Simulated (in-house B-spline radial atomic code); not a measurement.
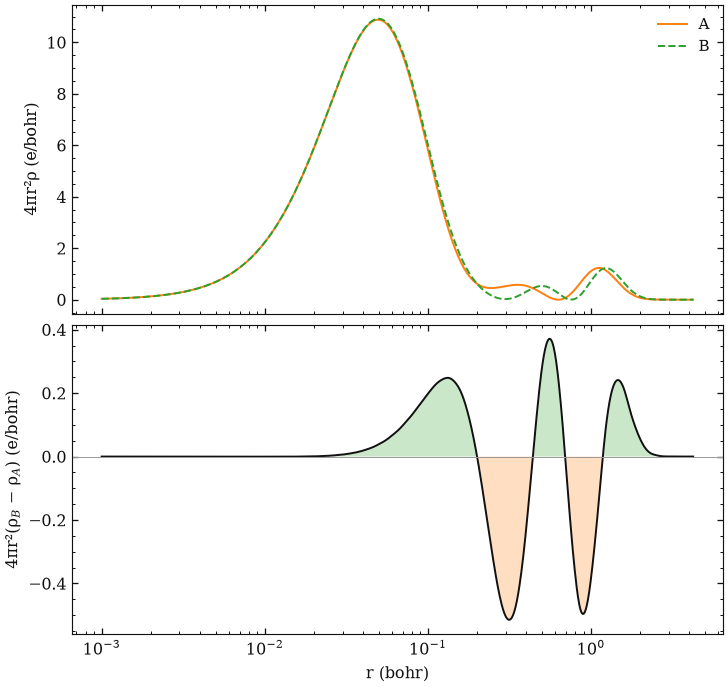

Ca¹⁸⁺ (Z = 20, 2 electrons) was computed in two configurations: 1s1 4d1 (open shells shared over both j by 2j + 1); 1s1 4p1 (open shells shared over both j by 2j + 1). Theory: Dirac-Hartree-Fock, average of configuration, Fermi nucleus, basis-set limit (computed with an in-house B-spline radial code).

The plot shows both radial densities and the radial density of run B less that of run A; on the logarithmic r axis, areas aren't charges.

Assign A and B and describe the change of the density.

A is 1s1 4d1 (open shells shared over both j by 2j + 1); B is 1s1 4p1 (open shells shared over both j by 2j + 1). B holds 0.22 electrons more than A where the difference is positive (most at r = 0.56 bohr) and 0.22 electrons fewer where it is negative (most at r = 0.31 bohr), with no net change. The energy of B less that of A is −1.27 eV.

Run times: of two timed runs behind this, the shorter needed 0.29 s of wall time and the longer 0.32 s, on one thread (processor not recorded).
